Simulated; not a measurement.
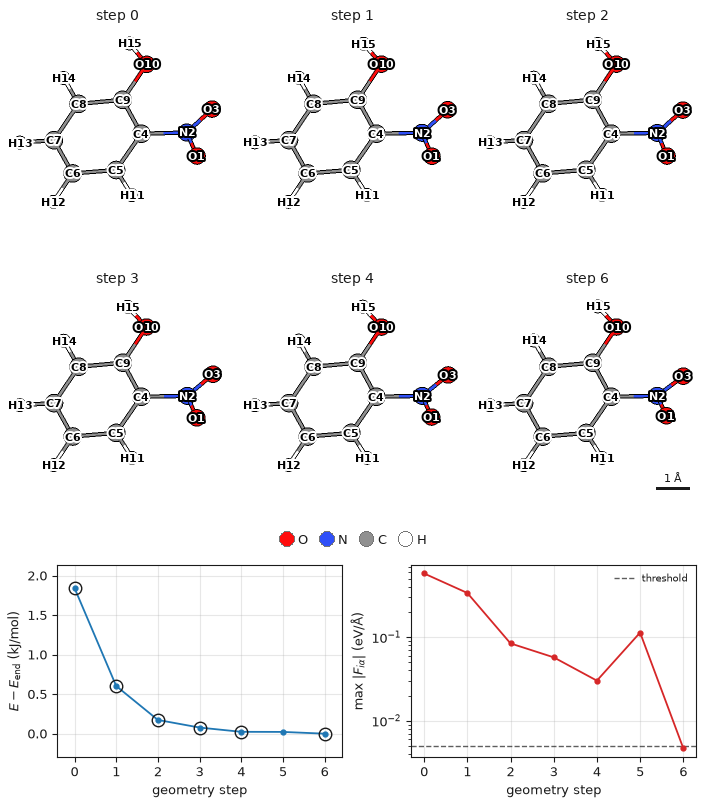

Frames of a relaxation of C6H5NO3, marked on the history of the run. The picture is a ball-and-stick view, seen at a tilt.

The start comes from GFN2-xTB.

Theory: RKS PBE0-D4/def2-TZVP. (force threshold 0.005 eV/Å; at most 150 steps)

### What happens along the run?

Over 6 geometry steps the energy falls by 1.84 kJ/mol. Largest force component: 0.58 eV/Å at the start, 0.0047 eV/Å at the end. The largest move after the best rigid fit is that of O3, 0.15 Å. Largest moves by element: O 0.15 Å, H 0.07 Å, N 0.02 Å, C 0.02 Å. Among the contacts that change: N2–C4 1.440 → 1.460 Å, C4–C5 1.392 → 1.387 Å, C4–C9 1.404 → 1.399 Å, C8–H14 1.082 → 1.086 Å. Bond angles that change, for instance: C9–O10–H15 111.2° → 108.9°. The run took about 26 s of wall time on a shared GPU. From step 0 to 1: H15 moves most (0.03 Å), energy −1.24 kJ/mol. From step 1 to 2: H15 moves most (0.02 Å), energy −0.43 kJ/mol. From step 2 to 3: O3 moves most (0.05 Å), energy −0.10 kJ/mol. From step 3 to 4: O atoms move most (0.03 Å), energy −0.05 kJ/mol. From step 4 to 6: O atoms move most (0.05 Å), energy −0.02 kJ/mol.

Hardware used: one NVIDIA H100 GPU, with 2 threads of AMD EPYC 7R13. The host and GPU were shared with other jobs. The program was a development build.
